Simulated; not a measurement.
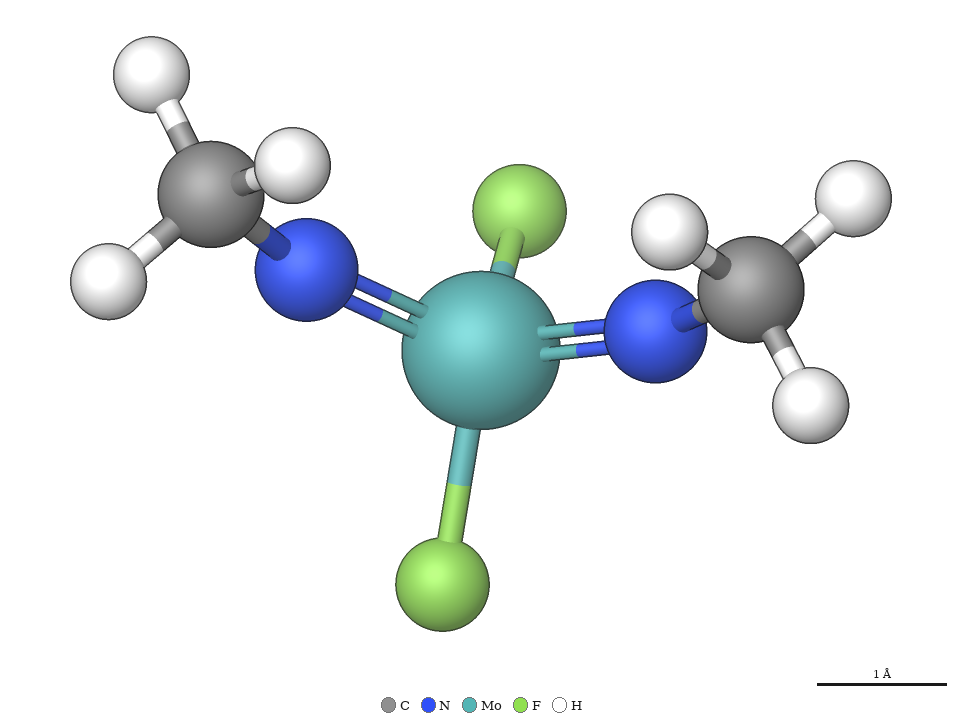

The picture shows the input geometry.

Input file:

```yaml
crystal:
  periodic: [false, false, false]
  atoms:
    - {symbol: C, position_ang: [0.837985, 0.338810, 2.061194]}
    - {symbol: N, position_ang: [0.371370, 1.068859, 0.937617]}
    - {symbol: Mo, position_ang: [-0.270382, 1.353585, -0.627936]}
    - {symbol: F, position_ang: [-1.924344, 2.202792, -0.425913]}
    - {symbol: F, position_ang: [1.036360, 2.236292, -1.633327]}
    - {symbol: N, position_ang: [-0.548106, -0.177242, -1.351339]}
    - {symbol: C, position_ang: [-0.585137, -1.589646, -1.481138]}
    - {symbol: H, position_ang: [0.781151, -0.741881, 1.894365]}
    - {symbol: H, position_ang: [0.238578, 0.585728, 2.943211]}
    - {symbol: H, position_ang: [1.878925, 0.602906, 2.273130]}
    - {symbol: H, position_ang: [0.028697, -1.903615, -2.331367]}
    - {symbol: H, position_ang: [-1.612201, -1.922029, -1.662589]}
    - {symbol: H, position_ang: [-0.212593, -2.089260, -0.580809]}
basis:
  gaussian: {orbitals: def2-SVP}
hamiltonian: {xc: {name: BLYP}}
md: {timestep: 0.5 fs, n_steps: 20, ensemble: nvt_langevin, temperature: 500, initial_velocities: maxwell_boltzmann, friction: 0.01, seed: 613}
```

Command:

```sh
dft run in.yaml --threads 2 --pin off --events-out ev --progress --plain --max-ram 32768MiB --backend cpu
```

Result (its end):

```
mean field -12434.30518889 eV, -456.9522874170 hartree, gradient 2.7e-5 eV, S^2 0.000000; 1 other end points of the search recorded, 0 dependent functions left out
the calculation of the forces begins
reference -12434.30562551 eV, -456.9523034624 hartree; 32, 32 occupied and 113, 113 virtual orbitals, 1607 factors
md step    20: t =    10.00 fs  T =   439.7 K  F+E_penalty+E_count = -12434.30518889 eV  E_kin = 0.738894 eV  (39 SCF iters)
Total energy: -12434.30562551 eV, -456.9523034624 hartree
Atom 0 at     0.816840     0.286554     2.151294 Å, force    -0.600271     0.990689    -0.868337 eV/Å
Atom 1 at     0.390860     1.030677     0.990266 Å, force    -0.511601     0.645951    -1.732652 eV/Å
Atom 2 at    -0.266776     1.375009    -0.647348 Å, force     2.502983    -0.727418     1.822038 eV/Å
Atom 3 at    -1.919169     2.153604    -0.395239 Å, force    -1.292334     0.573683     0.100860 eV/Å
Atom 4 at     1.040407     2.259169    -1.712604 Å, force    -0.120671     0.006351     0.207238 eV/Å
Atom 5 at    -0.475665    -0.189124    -1.351235 Å, force    -0.733336    -0.501828    -0.588997 eV/Å
Atom 6 at    -0.650766    -1.596881    -1.500702 Å, force    -0.458427    -0.383332    -0.430274 eV/Å
Atom 7 at     0.775134    -0.788241     2.040223 Å, force    -0.342618    -1.113798    -0.270771 eV/Å
Atom 8 at     0.090791     0.600682     2.928750 Å, force     0.606300    -0.109991     0.660996 eV/Å
Atom 9 at     1.883022     0.499762     2.298894 Å, force     0.291806     0.405097     0.757963 eV/Å
Atom 10 at    -0.097678    -1.944972    -2.414666 Å, force    -0.209783    -0.040774     0.308846 eV/Å
Atom 11 at    -1.747516    -1.872502    -1.617223 Å, force     0.610009     0.292844    -0.095794 eV/Å
Atom 12 at    -0.302229    -2.173216    -0.621414 Å, force     0.257941    -0.037475     0.128884 eV/Å
Dipole moment:     0.021726    -0.673454     0.285209 e Å
```

The calculation finished and met its thresholds.

The run behind this (13 atoms in its input) took 70 s (wall time) on 2 threads of AMD EPYC 7R13. The host was shared with other jobs. The program was a development build.
